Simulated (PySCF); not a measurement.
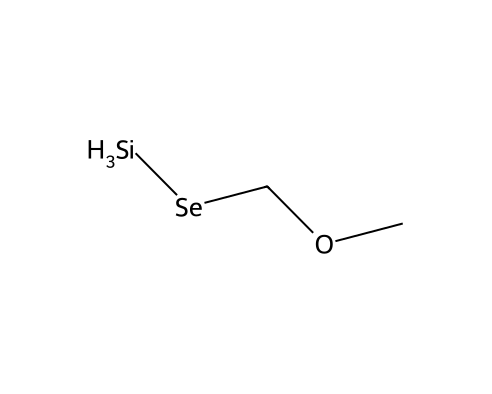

Skeletal drawing of a molecule.

> Write the SMILES.

COC[Se][SiH3]

> Give the formula, hydrogens included.

C2H8OSeSi.

> An optimisation with GFN2-xTB gave a structure of which point group?

C1. Other conformers may differ.

More results for the same structure follow; atom numbers are the same in all pictures, views and colours differ. The computed structure is the end point of a GFN2-xTB optimisation. No frequency run is at hand to confirm it as a minimum.

### Shape

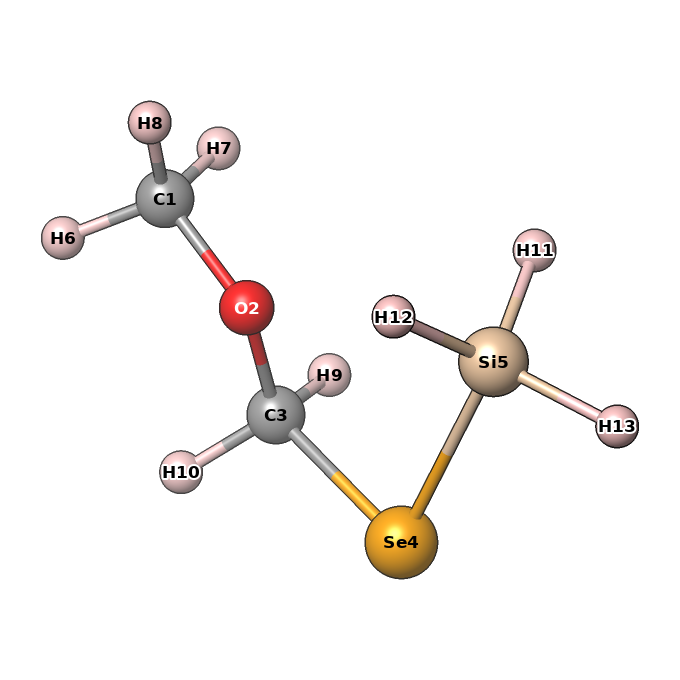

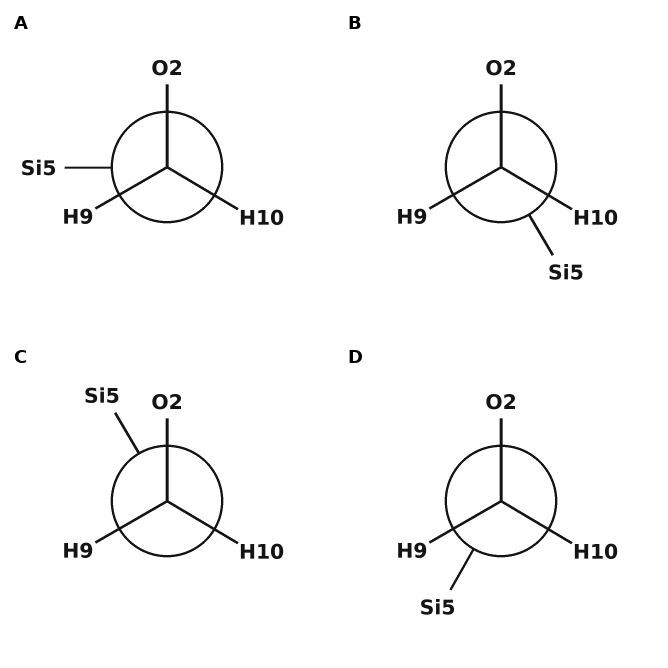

Atoms fade into the background with distance from the viewer. Bonds that would overlap in a projection are set slightly apart. No frequency run is at hand to confirm it as a minimum.

> Which Newman projection shows the view along C3–Se4, with C3 in front?

C. The torsion angle O2–C3–Se4–Si5 is −30°, synclinal (gauche).

### Dipole moment

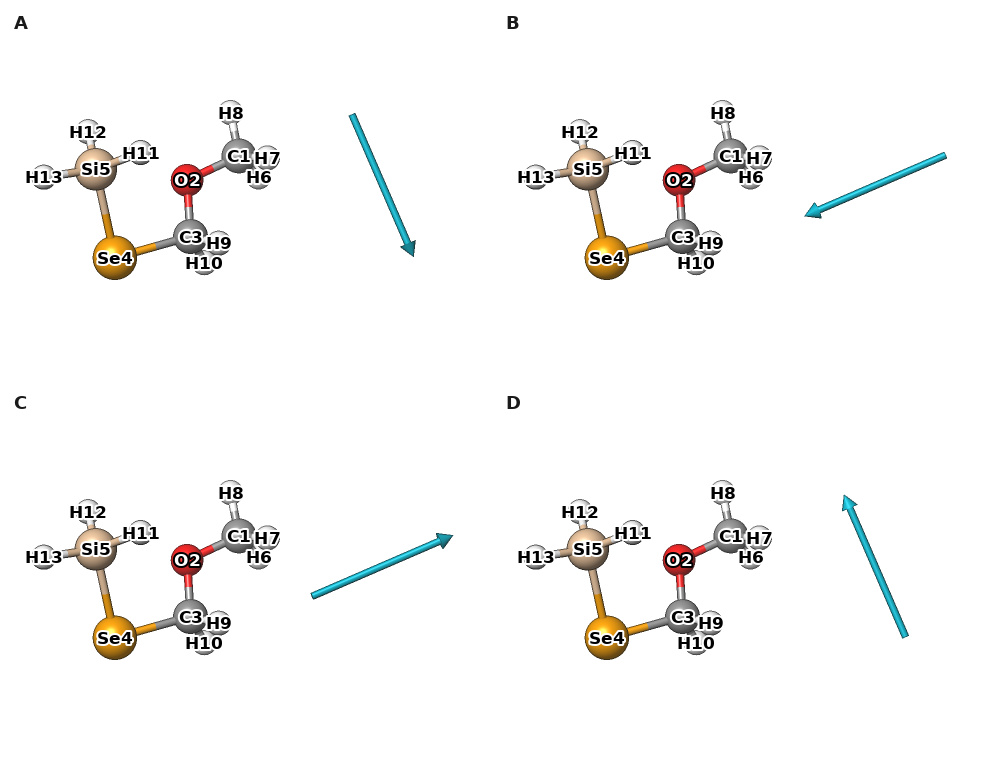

The same molecule four times, each with an arrow. No frequency run is at hand to confirm it as a minimum. Level of theory: ωB97X-D/def2-SVPD, gas phase (PySCF 2.14.0).

> Which arrow points along the dipole moment, from the negative to the positive end?

C. The dipole moment is 2.82 D; it points from the side of H13 to the side of H6, H7 (the outermost atoms at the two ends).

### Polarisability

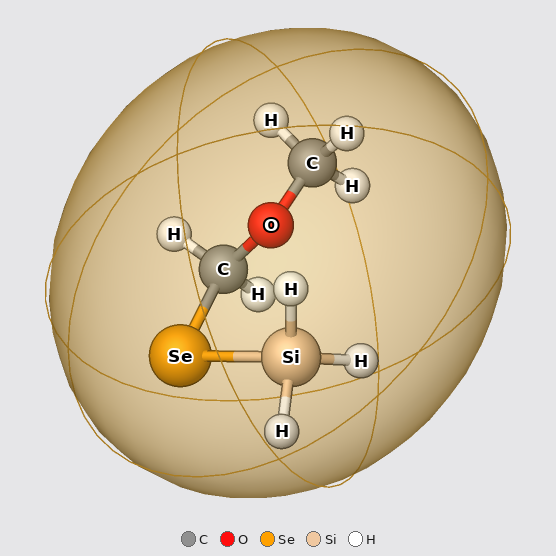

The ellipsoid shows the static dipole polarisability: its half-axes are proportional to the principal values. No frequency run is at hand to confirm it as a minimum. Method: ωB97X-D/def2-SVPD (PySCF 2.14.0).

> Give the principal values, the mean and the anisotropy.

Principal values 71.5, 90.9, 96.5 bohr³; mean 86.3 bohr³ (12.79 Å³); anisotropy 22.7 bohr³, so the longest axis is 1.35 times the shortest.

### Excitation

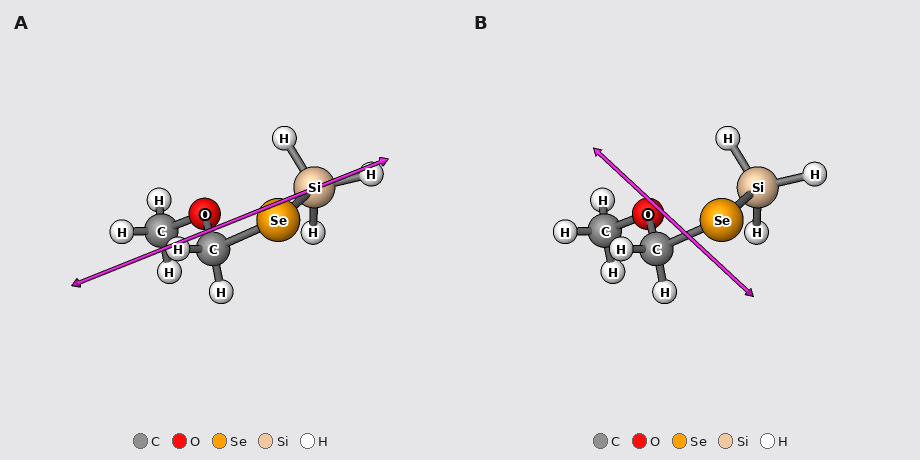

The double arrows show the directions of two transition dipoles from the ground state (lengths mean nothing). No frequency run is at hand to confirm it as a minimum. Properties computed with TDDFT ωB97X-D/def2-SVPD, vertical, gas phase, core orbitals frozen in the response (PySCF 2.14.0).

> One belongs to singlet state 3 and one to singlet state 7. Which is which?

A: state 7, 7.17 eV (173 nm), oscillator strength 0.017, of mixed character, with the largest part HOMO → LUMO+6 (weight 0.40).
B: state 3, 6.43 eV (193 nm), oscillator strength 0.018, mainly HOMO → LUMO+2 (weight 0.65).

The geometry is semi-empirical. Around Se, Si such bond lengths and angles can be off by a tenth of an ångström or more and by several degrees, and values that hang on the shape move with them.

Time and hardware: the TDDFT wB97X-D/def2-SVPD run behind this (13 atoms in its input) took 1.8 min (wall time) on one thread of Intel Xeon at 2.5 GHz, with a peak memory of 0.77 GiB. The host was shared, so the time is rough.
